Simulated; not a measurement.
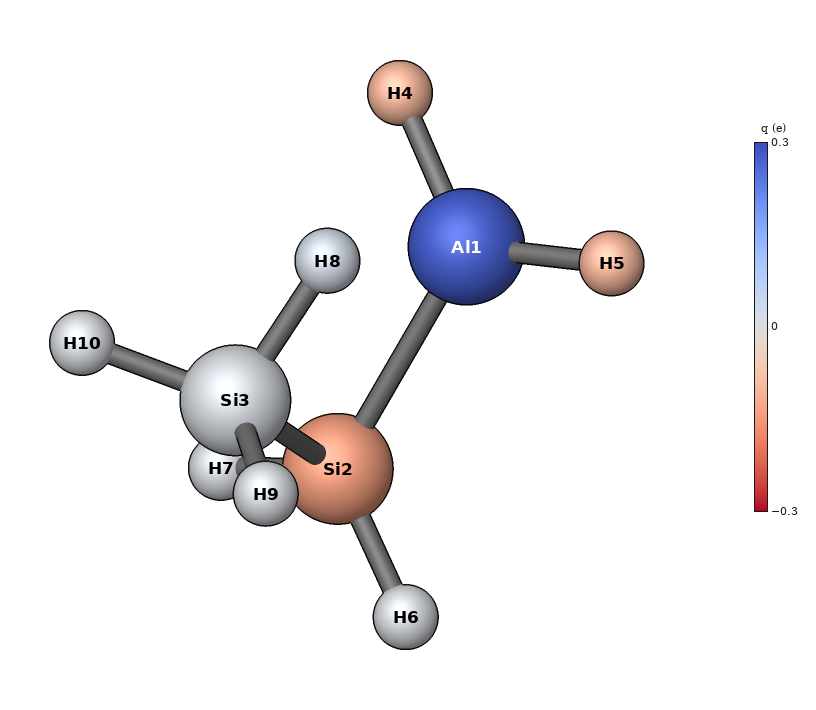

Atoms are coloured by their Mulliken charges. The computed structure is the end point of a PBE0-D4/def2-TZVP optimisation. No frequency run is at hand to confirm it as a minimum. Method: RKS PBE0-D4/def2-TZVP.

### Which atom carries the highest charge (most positive or least negative)?

Al1 (0.27 e).

### And the lowest?

Si2 (−0.14 e).

List the Mulliken charges.

```csv
atom,value (e)
Al1,0.27
Si2,−0.14
Si3,0.01
H4,−0.10
H5,−0.10
H6,0.01
H7,0.01
H8,0.02
H9,0.01
H10,0.01
```

Mulliken values depend strongly on the basis set and can even reverse the polarity of a bond.

Time and hardware: the PBE0-D4/def2-TZVP run behind this (10 atoms in its input) took 19 s (wall time) on 2 threads of Arm Neoverse V2. The host was shared, so the time is rough. The program was a development build.
